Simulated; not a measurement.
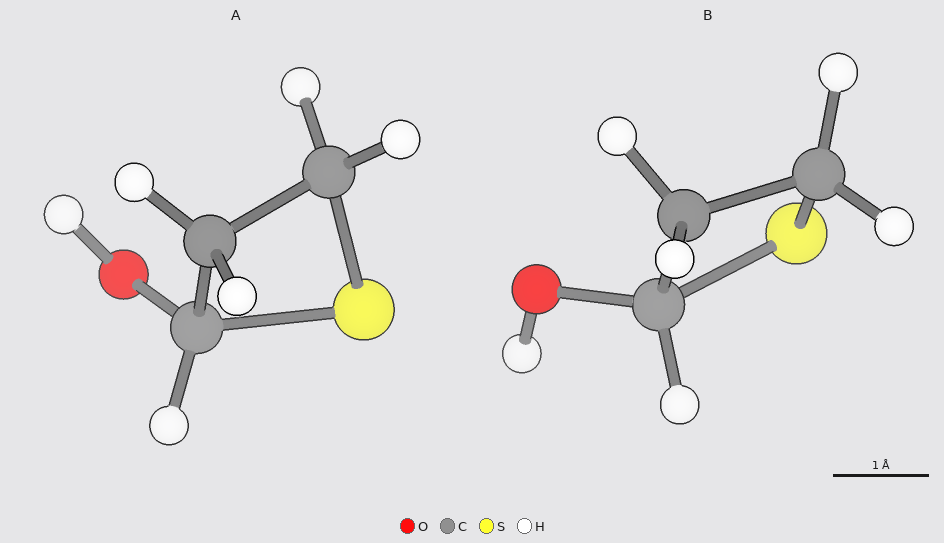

Two geometries of C3H6OS, drawn at one scale. One is the start of a relaxation, the other its converged end. Style: ball-and-stick. Shown from a free direction.

These are results of an electronic-structure code, RKS B3LYP-D4/6-31G*, not measurements. (no spin polarisation; force threshold 0.015 eV/Å; at most 40 steps)

Q: Which of the two is the end point?

A: Structure B is the relaxed one. The run was meant to prepare an end point of a later path (torsion) calculation, from a guessed geometry; whether the relaxed structure still is that end point isn't judged here. The largest move after the best rigid fit is that of an H atom, 1.61 Å. Largest moves by element: H 1.61 Å, S 1.07 Å, O 0.83 Å, C 0.27 Å. Near-neighbour distances that change, for instance: C–S 1.803 → 1.896 Å, C–H 1.170 → 1.092 Å, C–H 1.036 → 1.093 Å, H–O 1.027 → 0.970 Å. Among the angles between lasting bonds that change: C–C–H 117.7° → 107.8°, C–C–H 121.6° → 113.7°, O–C–S 110.8° → 118.1°. Among other motions, torsion angles change about C–O by about 150°, C–C by about 50°, C–C by about 50°. Over 24 accepted moves (31 points after the start) the energy falls by 66.9 kJ/mol. Largest force component: 3.4 eV/Å at the start, 0.013 eV/Å at the end. The line search rejected the trial steps at points 8, 13, 16, 23, 24, 28, 30 of the run, counted from 0.

The B3LYP-D4/6-31G* relaxation behind this (11 atoms in its input) took 2 min (wall time) on one thread of Intel Xeon Platinum 8375C (Ice Lake), with a peak memory of 0.21 GiB. Launch command: `dft run input.yaml --threads 1 --pin off --max-ram 2048MiB --backend cpu --events-out ev --progress --plain --runs-dir out`. The host was shared, and the program was a development build.
